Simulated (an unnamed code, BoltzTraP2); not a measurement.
**Strain and the band edges of NaMgBr3 (invented, perovskite type)**

What does a small strain do to the gap and valleys of NaMgBr3 (invented, perovskite type)? The cell was relaxed beforehand at this level; its volume lies 2.6 % under that of the starting entry.

Calculated with the unnamed code; DFT PBE, scalar-relativistic, plane waves, PAW.

## Step 1: The structure

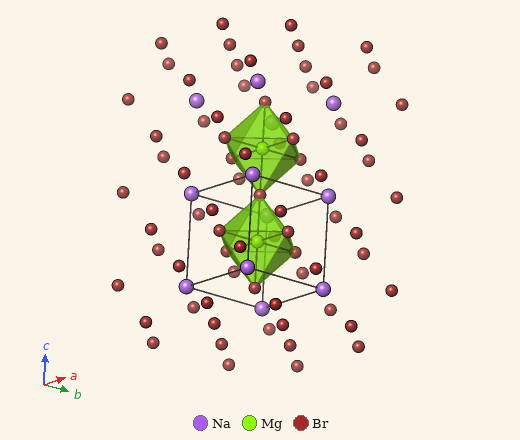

Start, viewed from a free direction; sodium purple, magnesium green, bromine red. 1×1×2 cells are drawn. Some periodic images of atoms are drawn too.

## Step 2: Tighter thresholds

The runs that follow take small differences, which need a base closer to rest than an ordinary relaxation gives.

The input, input.yaml:

```yaml
crystal:
  lattice:
    - [5.3124712926, 0.0, 0.0]
    - [0.0, 5.3124712926, 0.0]
    - [0.0, 0.0, 5.3124712926]
  atoms:
    - { symbol: Na, position: [0.0, 0.0, 0.0] }
    - { symbol: Mg, position: [0.5, 0.5, 0.5] }
    - { symbol: Br, position: [0.5, 0.5, 0.0] }
    - { symbol: Br, position: [0.5, 0.0, 0.5] }
    - { symbol: Br, position: [0.0, 0.5, 0.5] }
kpoints:
  mp_grid: { grid: [4, 4, 4] }
hamiltonian:
  xc: pbe
scf:
  occupations: { method: fixed }
output:
  forces: true
  stress: true
  eigenvalues: true
relax:
  adjacent_minimum: "off"
  f_tol: 0.001
  max_steps: 60
  cell: { stress_tol: 0.01 }
```

Started as:

```bash
> dft run input.yaml --threads 4 --pin off --max-ram 9216MiB --backend cpu --events-out ev --progress --plain --runs-dir out
```

Numbers of over 12 decimals in the logs are rounded to 6 here.

The program printed:

```text
Engine: dft, aarch64-unknown-linux-gnu
Pseudopotentials: kind: paw
Pseudopotential: Na, paw, valence charge 9, recommended cutoff 420 eV (normal), Na.paw
Pseudopotential: Mg, paw, valence charge 10, recommended cutoff 420 eV (normal), Mg.paw
Pseudopotential: Br, paw, valence charge 7, recommended cutoff 420 eV (normal), Br.paw
Functional definition: PBE
  parameter kappa = 0.804
[...]
F+E_penalty+E_count = -11766.62643986 eV   max|allowed force component| = 2.128e-29 eV/Å   (the final SCF, on the basis selected at the relaxed cell)
  cell:  # Å, volume = 149.9839 Å³
    - [5.313103, 0, 0.0]
    - [0.0, 5.313103, 0]
    - [0.0, 0, 5.313103]
  atoms:
    - { symbol: Na, position: [0, 0, 0] }
    - { symbol: Mg, position: [0.5, 0.5, 0.5] }
    - { symbol: Br, position: [0.5, 0.5, 0] }
    - { symbol: Br, position: [0.5, 0, 0.5] }
    - { symbol: Br, position: [0, 0.5, 0.5] }
[key lines of the parts left out:]
SCF converged after 9 iterations
Free energy (F): -11766.626440 eV
Fermi energy:    1.941227 eV
P = ⅓ Tr σ = 0.0055 GPa (0.055 kbar)
```

Elapsed: 2.2 s, on 4 threads of Arm Neoverse V2, shared host; peak memory 0.41 GiB; 7.6 s of CPU time.

Little changed from the start: no atom moved by 0.005 Å and no cell edge by 0.1 %.

A gap read on the k-mesh alone can miss the band edges.

This step gave:

```
free energy                         : -11766.6264 eV
pressure                            : 0.005509 GPa
energy per atom                     : -2353.3253 eV
volume per atom                     : 30.00 Å³
VBM k                               : -0.5, -0.5, -0.5
CBM k                               : 0, 0, 0
gap on the ground-state mesh        : 2.752 eV
direct gap on the ground-state mesh : 3.277 eV
```

## Step 3: Effective masses

The curvature is taken from levels at small steps around each extremum, in 13 directions and at two step lengths.

The input, input.yaml:

```yaml
crystal:
  lattice:
    - [5.313102694, 0.0, 0.0]
    - [0.0, 5.313102694, 0.0]
    - [0.0, 0.0, 5.313102694]
  atoms:
    - { symbol: Na, position: [0.0, 0.0, 0.0] }
    - { symbol: Mg, position: [0.5, 0.5, 0.5] }
    - { symbol: Br, position: [0.5, 0.5, 0.0] }
    - { symbol: Br, position: [0.5, 0.0, 0.5] }
    - { symbol: Br, position: [0.0, 0.5, 0.5] }
kpoints:
  mp_grid: { grid: [4, 4, 4] }
hamiltonian:
  xc: pbe
scf:
  occupations: { method: gaussian, width: 0.01 }
  n_extra_bands: 11
output:
  eigenvalues: true
  eigenstates:
    kpoints:
      - [0.0, 0.0, 0.0]
      - [0.006764852, 0.0, 0.0]
      - [0.0, 0.006764852, 0.0]
      - [0.0, 0.0, 0.006764852]
      - [0.004783473, 0.004783473, 0.0]
      - [0.004783473, -0.004783473, 0.0]
      - [0.004783473, 0.0, 0.004783473]
      - [0.004783473, 0.0, -0.004783473]
      [... 151 more points cut here ...]
checkpoint:
  read: start.run
  write: ck
  compress: false
  write_wavefunctions: false
  write_every: 100000
```

The program printed:

```text
Warning: checkpoint.read: basis.xc_grid differs: saved 2, current 1 (points along each axis for each point of the dense box; where the key is left out runs that use forces, runs that use the stress, dielectric runs by a finite field, finite-displacement phonons, runs of phonons.displacement_patterns under a GGA or a meta-GGA, phonons by method: dfpt, dielectric runs by the response, runs on support functions, runs on [...]
[...]
--- Band table (eV; the first three rows and the last of 10) ---
  k-point 0: bands = [... 16 lower, 1.1466, 1.4160, 1.4160, 1.4160, 4.6928, 5.1502, 8.9902, 8.9902, ... 7 higher]
  k-point 1: bands = [... 16 lower, 0.9565, 1.0370, 1.3383, 1.3383, 5.6224, 5.8479, 8.6412, 9.1949, ... 7 higher]
  k-point 2: bands = [... 16 lower, 0.6811, 0.9338, 1.3236, 1.3236, 6.9319, 6.9746, 7.5073, 9.4786, ... 7 higher]
  k-point 9: bands = [... 16 lower, 0.8385, 1.9412, 1.9412, 1.9412, 5.8271, 7.7969, 7.7969, 7.7969, ... 7 higher]
[key lines of the parts left out:]
SCF converged after 3 iterations
Free energy (F): -11766.626201 eV
Fermi energy:    3.317024 eV
```

Run time: 7 s. Hardware: 4 threads; peak memory 0.6 GiB.

Numbers from this step:

```yaml
free_energy: -11766.6262 eV
energy_per_atom: -2353.3252 eV
gap: 2.752 eV
least_direct_gap_at_the_extrema: 3.277 eV
```

Principal masses from central differences at 0.008 and 0.03 1/Å; none where several bands meet, where no mass tensor could be fitted or where the gap at the point is too small for a parabola. Band extrema:

```
      band  point    k1    k2    k3  valleys in the zone  degeneracy  E - E_VBM (eV)  direct gap there (eV)  m1 (m_e)  m2 (m_e)  m3 (m_e)  DOS mass of one valley (m_e)  conductivity mass (m_e)  non-parabolicity (1/eV)
conduction      Γ     0     0     0                    1           1           2.752                  3.277     0.264     0.264     0.264                         0.264                    0.264                        -
   valence      R  -0.5  -0.5  -0.5                    1           3               0                  3.886         -         -         -                             -                        -                        -
   valence      Γ     0     0     0                    1           3         -0.5251                  3.277         -         -         -                             -                        -                        -
```

The refined gap is 2.752 eV, within a few meV of the value on the ground-state mesh. The valence top is threefold here, which spin–orbit coupling would split.

## Step 4: Strained cell: uniform, +0.5 %

Uniform scaling of the cell gives the volume potentials and the stiffness against it.

The cell differs from the one that the last finished run ended in (a 5.313 → 5.340 Å, b 5.313 → 5.340 Å, c 5.313 → 5.340 Å).

The input, input.yaml:

```yaml
crystal:
  lattice:
    - [5.3396682075, 0.0, 0.0]
    - [0.0, 5.3396682075, 0.0]
    - [0.0, 0.0, 5.3396682075]
  atoms:
    - { symbol: Na, position: [0.0, 0.0, 0.0] }
    - { symbol: Mg, position: [0.5, 0.5, 0.5] }
    - { symbol: Br, position: [0.5, 0.5, 0.0] }
    - { symbol: Br, position: [0.5, 0.0, 0.5] }
    - { symbol: Br, position: [0.0, 0.5, 0.5] }
kpoints:
  mp_grid: { grid: [4, 4, 4] }
hamiltonian:
  xc: pbe
scf:
  occupations: { method: gaussian, width: 0.01 }
  n_extra_bands: 9
output:
  forces: true
  stress: true
  eigenvalues: true
  eigenstates: { kpoints: [[0.0, 0.0, 0.0], [0.5, 0.5, 0.5]] }
  write_potential: true
  volumetric_format: npy
```

The program printed:

```text
[...]
Crystal: 5 atoms, lattice volume = 152.245 Å³
Basis set: ecut = 420 eV, 2945 PW (Γ), exchange–correlation on 72×72×72 points (8 copies of the dense FFT grid, shifted against one another)
Bands: 29, of which v1, the nominal top of the filled ones, is band 20 counted from 1 (19 counted from 0)
Symmetry: 48 space group operations
[...]
k-points: 10 of 64
[...]
k-point 0: bands = [... 16 lower, 1.0420, 1.2999, 1.2999, 1.2999, 4.5097, 5.0346, 8.8802, 8.8802, ... 5 higher]
  k-point 1: bands = [... 16 lower, 0.8575, 0.9365, 1.2252, 1.2252, 5.4588, 5.6929, 8.5092, 9.0894, ... 5 higher]
  k-point 2: bands = [... 16 lower, 0.5903, 0.8370, 1.2114, 1.2114, 6.7299, 6.8191, 7.3817, 9.3703, ... 5 higher]
  k-point 9: bands = [... 16 lower, 0.7277, 1.8157, 1.8157, 1.8157, 5.7143, 7.6450, 7.6450, 7.6450, ... 5 higher]
[key lines of the parts left out:]
SCF converged after 6 iterations
Free energy (F): -11766.623846 eV
Fermi energy:    3.162743 eV
P = ⅓ Tr σ = -0.3666 GPa (-3.666 kbar)
```

Run time: 1 s. Hardware: 4 threads; peak memory 0.4 GiB.

From the run's Fermi level; bands 1 to 20 are filled. Levels at the listed points:

```
 k1   k2   k3  band 18 (eV)  band 19 (eV)  band 20 (eV)  band 21 (eV)  band 22 (eV)  band 23 (eV)
  0    0    0        -1.863        -1.863        -1.863         1.347         1.872         5.717
0.5  0.5  0.5        -1.347        -1.347        -1.347         2.552         4.482         4.482
```

The pressure is -0.37 GPa.

The run ends at a pressure of -0.37 GPa.

## Step 5: Strained cell: uniform, -0.5 %

The same strain reversed: the difference of the two runs gives the linear term.

The cell differs from the one that the last finished run ended in (a 5.340 → 5.287 Å, b 5.340 → 5.287 Å, c 5.340 → 5.287 Å).

Changes to input.yaml since step 4:

```diff
@@ -2,5 +2,5 @@
   lattice:
-    - [5.3396682075, 0.0, 0.0]
-    - [0.0, 5.3396682075, 0.0]
-    - [0.0, 0.0, 5.3396682075]
+    - [5.2865371805, 0.0, 0.0]
+    - [0.0, 5.2865371805, 0.0]
+    - [0.0, 0.0, 5.2865371805]
   atoms:
```

The program printed:

```text
[...]
Crystal: 5 atoms, lattice volume = 147.745 Å³
Basis set: ecut = 420 eV, 2945 PW (Γ), exchange–correlation on 72×72×72 points (8 copies of the dense FFT grid, shifted against one another)
Bands: 29, of which v1, the nominal top of the filled ones, is band 20 counted from 1 (19 counted from 0)
Symmetry: 48 space group operations
[...]
k-points: 10 of 64
[...]
k-point 0: bands = [... 16 lower, 1.2536, 1.5350, 1.5350, 1.5350, 4.8806, 5.2687, 9.0955, 9.0955, ... 5 higher]
  k-point 1: bands = [... 16 lower, 1.0577, 1.1396, 1.4540, 1.4540, 5.7782, 6.0181, 8.7745, 9.3023, ... 5 higher]
  k-point 2: bands = [... 16 lower, 0.7738, 1.0327, 1.4384, 1.4384, 7.1329, 7.1373, 7.6364, 9.5887, ... 5 higher]
  k-point 9: bands = [... 16 lower, 0.9520, 2.0696, 2.0696, 2.0696, 5.9418, 7.9522, 7.9522, 7.9522, ... 5 higher]
[key lines of the parts left out:]
SCF converged after 6 iterations
Free energy (F): -11766.623576 eV
Fermi energy:    3.475153 eV
P = ⅓ Tr σ = 0.4059 GPa (4.059 kbar)
```

Run time: 1 s. Hardware: 4 threads; peak memory 0.39 GiB; 3.5 s of CPU time.

From the run's Fermi level; bands 1 to 20 are filled. Levels at the listed points:

```csv
k1,k2,k3,band 18 (eV),band 19 (eV),band 20 (eV),band 21 (eV),band 22 (eV),band 23 (eV)
0,0,0,-1.94,-1.94,-1.94,1.405,1.794,5.62
0.5,0.5,0.5,-1.405,-1.405,-1.405,2.467,4.477,4.477
```

The pressure is 0.41 GPa.

The run ends at a pressure of 0.41 GPa.

## Step 6: Strained cell: along z, +0.5 %

A stretch along z lowers the symmetry: it can split degenerate edges and shift valleys on the z axis against those on x and y.

The cell differs from the one that the last finished run ended in (a 5.287 → 5.313 Å, b 5.287 → 5.313 Å, c 5.287 → 5.340 Å).

Changes to input.yaml since step 5:

```diff
@@ -2,5 +2,5 @@
   lattice:
-    - [5.2865371805, 0.0, 0.0]
-    - [0.0, 5.2865371805, 0.0]
-    - [0.0, 0.0, 5.2865371805]
+    - [5.313102694, 0.0, 0.0]
+    - [0.0, 5.313102694, 0.0]
+    - [0.0, 0.0, 5.3396682075]
   atoms:
```

The program printed:

```text
[...]
Crystal: 5 atoms, lattice volume = 150.734 Å³
Basis set: ecut = 420 eV, 2945 PW (Γ), exchange–correlation on 72×72×72 points (8 copies of the dense FFT grid, shifted against one another)
Bands: 29, of which v1, the nominal top of the filled ones, is band 20 counted from 1 (19 counted from 0)
Symmetry: 16 space group operations
[...]
k-points: 18 of 64
[...]
k-point 0: bands = [... 16 lower, 1.1132, 1.3753, 1.3753, 1.3810, 4.6321, 5.1114, 8.9498, 8.9498, ... 5 higher]
  k-point 1: bands = [... 16 lower, 0.9259, 1.0027, 1.3031, 1.3031, 5.5611, 5.7918, 8.5931, 9.1676, ... 5 higher]
  k-point 2: bands = [... 16 lower, 0.6599, 0.9033, 1.2893, 1.2893, 6.8437, 6.9049, 7.4707, 9.4439, ... 5 higher]
  k-point 17: bands = [... 16 lower, 0.8027, 1.8949, 1.8949, 1.9073, 5.7895, 7.7145, 7.7620, 7.7620, ... 5 higher]
[key lines of the parts left out:]
SCF converged after 6 iterations
Free energy (F): -11766.625934 eV
Fermi energy:    3.269701 eV
P = ⅓ Tr σ = -0.1203 GPa (-1.203 kbar)
```

Wall time 1.5 s (4 threads); peak memory 0.43 GiB.

From the run's Fermi level; bands 1 to 20 are filled. Levels at the listed points:

| k1 | k2 | k3 | band 18 (eV) | band 19 (eV) | band 20 (eV) | band 21 (eV) | band 22 (eV) | band 23 (eV) |
| --- | --- | --- | --- | --- | --- | --- | --- | --- |
| 0 | 0 | 0 | -1.894 | -1.894 | -1.889 | 1.362 | 1.842 | 5.68 |
| 0.5 | 0.5 | 0.5 | -1.375 | -1.375 | -1.362 | 2.52 | 4.445 | 4.492 |

At this level the gap is 2.72 eV on the k-mesh of the self-consistent run, which can miss the band edges.

## Step 7: Strained cell: along z, -0.5 %

The opposite sign, so that central differences cancel the even orders.

The cell differs from the one that the last finished run ended in (c 5.340 → 5.287 Å).

Changes to input.yaml since step 6:

```diff
@@ -4,3 +4,3 @@
     - [0.0, 5.313102694, 0.0]
-    - [0.0, 0.0, 5.3396682075]
+    - [0.0, 0.0, 5.2865371805]
   atoms:
```

The program printed:

```text
[...]
Crystal: 5 atoms, lattice volume = 149.234 Å³
Basis set: ecut = 420 eV, 2945 PW (Γ), exchange–correlation on 72×72×72 points (8 copies of the dense FFT grid, shifted against one another)
Bands: 29, of which v1, the nominal top of the filled ones, is band 20 counted from 1 (19 counted from 0)
Symmetry: 16 space group operations
[...]
k-points: 18 of 64
[...]
k-point 0: bands = [... 16 lower, 1.1855, 1.4516, 1.4576, 1.4576, 4.7558, 5.1893, 9.0134, 9.0284, ... 5 higher]
  k-point 1: bands = [... 16 lower, 0.9875, 1.0715, 1.3739, 1.3739, 5.6843, 5.9057, 8.6890, 9.2224, ... 5 higher]
  k-point 2: bands = [... 16 lower, 0.7024, 0.9644, 1.3581, 1.3581, 7.0223, 7.0451, 7.5435, 9.5136, ... 5 higher]
  k-point 17: bands = [... 16 lower, 0.8774, 1.9754, 1.9878, 1.9878, 5.8654, 7.8324, 7.8324, 7.8809, ... 5 higher]
[key lines of the parts left out:]
SCF converged after 6 iterations
Free energy (F): -11766.625864 eV
Fermi energy:    3.371802 eV
P = ⅓ Tr σ = 0.1369 GPa (1.369 kbar)
```

Wall time 1.5 s (4 threads); peak memory 0.43 GiB; 5.3 s of CPU time.

From the run's Fermi level; bands 1 to 20 are filled. Levels at the listed points:

```csv
k1,k2,k3,band 18 (eV),band 19 (eV),band 20 (eV),band 21 (eV),band 22 (eV),band 23 (eV)
0,0,0,-1.92,-1.914,-1.914,1.384,1.817,5.642
0.5,0.5,0.5,-1.396,-1.384,-1.384,2.494,4.461,4.461
```

The run ends at a pressure of 0.14 GPa.

(Part 1 of 2 ends here.)

[Launcher and loader lines and one remark on files are left out of these logs.]

[Logs are printed without paths, hosts, clocks, repeated set-up lines and the standing remarks that a program may print on its own settings, such as how far it seeks lower states.]

[Hosts, paths, dates, database ids (printed as entryN), source tags and the programs' standing remarks are cut or masked in the printed files.]
